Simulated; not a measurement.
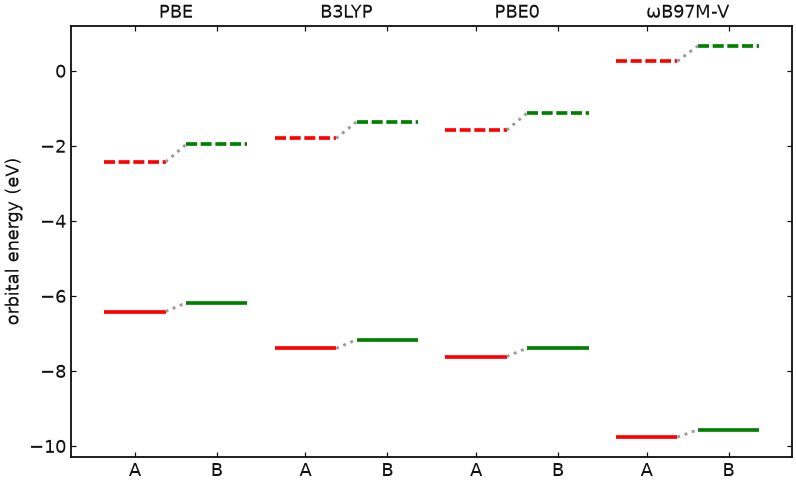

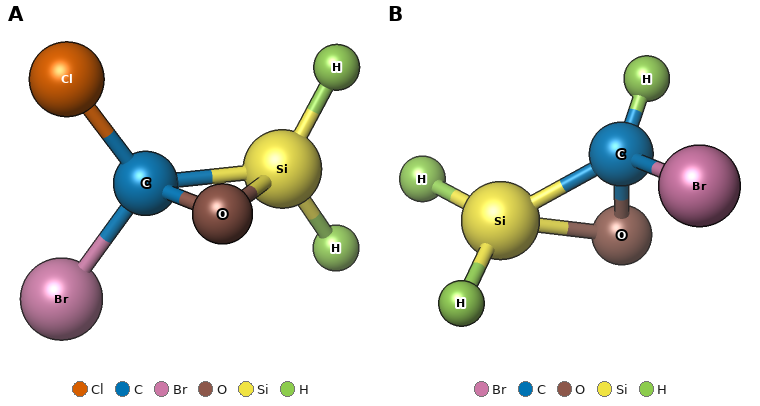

One change: A, CH₂BrClOSi (SMILES Cl[C@]1(Br)O[SiH2]1), becomes B, CH₃BrOSi (SMILES Br[C@H]1O[SiH2]1). Cl on C is replaced by H. HOMO (solid) and LUMO (dashed) computed in def2-TZVPP at PBE0-D4/def2-TZVP geometries, both minima by their frequencies, gas phase. Empty levels above zero depend strongly on the basis.

What does the change do to HOMO and LUMO?

PBE: the HOMO rises by 0.23 eV, the LUMO rises by 0.46 eV, and the separation goes from 3.99 to 4.22 eV. B3LYP: the HOMO rises by 0.23 eV, the LUMO rises by 0.45 eV, and the separation goes from 5.60 to 5.81 eV. PBE0: the HOMO rises by 0.23 eV, the LUMO rises by 0.46 eV, and the separation goes from 6.04 to 6.26 eV. ωB97M-V: the HOMO rises by 0.20 eV, the LUMO rises by 0.41 eV, and the separation goes from 10.02 to 10.23 eV.

Do the functionals agree on the effect?

They agree on the direction for both levels; the HOMO shift lies between 0.20 and 0.23 eV and the LUMO shift between 0.41 and 0.46 eV, while the separations themselves differ by up to 6.0 eV between functionals.
